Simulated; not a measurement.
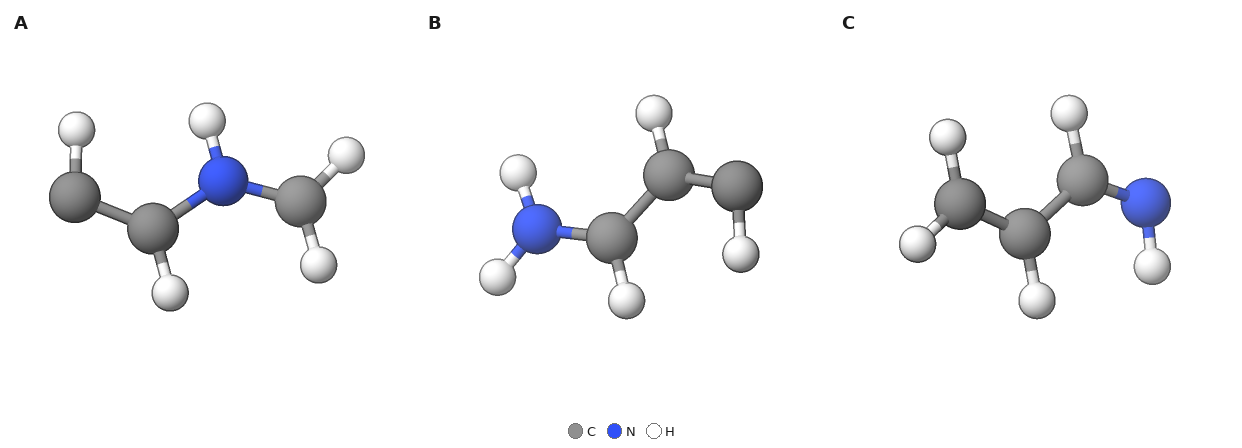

3 stationary structures of one formula. Geometries: PBE0-D4/def2-TZVP. Electronic energies: ωB97M-V/def2-TZVPP, without zero-point energy. No frequency run is at hand to confirm each as a minimum. Each is one conformer, not always the lowest.

Which is lowest in energy, and by how much?

Answer. C is lowest; B lies 240.9 kJ/mol above it, A lies 318.0 kJ/mol above it.

Cost: 3 timed runs behind this (wB97M-V/def2-TZVPP; inputs of 9 atoms) took 7 to 11 s of wall time each, on 2 threads of Intel Xeon Platinum 8259CL. The hosts were shared, so the times are rough. The program was a development build.
